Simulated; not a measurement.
## Single-point calculation, with input and output: Ta

The run: single-point calculation of Ta (Im-3m, 1 atom in the cell). Method and program: DFT, PBE, all-electron datasets made for the crystal.

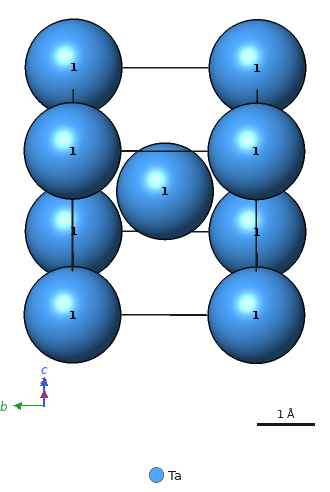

Figure 1. The input geometry (spheres-only view of the cell 2 times as large as that of the calculation, set on its symmetry axes, seen at an oblique angle; atoms are numbered from 1 in the order of the input).

Input:
```yaml
crystal:
  lattice:
    - [-1.6148967018, 1.6148967018, 1.6148967018]
    - [1.6148967018, -1.6148967018, 1.6148967018]
    - [1.6148967018, 1.6148967018, -1.6148967018]
  atoms:
    - { symbol: Ta, position: [0.0, 0.0, 0.0] }
kpoints:
  mp_grid: { grid: [16, 16, 16] }
scf:
  occupations: { method: fermi_dirac, width: 0.05 }
  algorithm: direct_min
hamiltonian:
  xc: pbe
  pseudopotentials: { kind: all_electron, datasets: crystal }
output:
  forces: true
  stress: true
  eigenvalues: true
accuracy: medium
```

Launched with:
```bash
dft run input.yaml --threads 1 --pin off --max-ram 2048MiB --backend cpu --events-out ev --progress --plain --runs-dir out
```

What the program printed:
```
Error: hamiltonian.pseudopotentials.datasets: crystal, beside a feature not held to (scf.algorithm: direct_min / scf.convergence.dm_fallback; scf.algorithm: direct_min) — the datasets of this kind: all_electron run are made for its crystal, and no such run has been held to what stands beside, or a reason given rules it out; change each as told or leave it out, or set another kind (and leave the keys of all_electron out)
```

Outcome:

- outcome: refused by the program
- space group (tolerance 0.01 Å): Im-3m (229)
- hardware: 1 thread of Intel Xeon (Sapphire Rapids), 64 GiB of memory available, shared host

Settings chosen away from the usual ones: scf.algorithm = "direct_min", accuracy = "medium". The program refused the input: “hamiltonian.pseudopotentials.datasets: crystal, beside a feature not held to (scf.algorithm: direct_min / scf.convergence.dm_fallback; scf.algorithm: direct_min) — the datasets of this kind: all_electron run are made for its crystal, and no such run has been held to what stands beside, or a reason given rules it out …”

The run behind this lasted 0.29 s of wall time on one thread of Intel Xeon Platinum 8488C (Sapphire Rapids). The machine was shared, and the program was a development build.
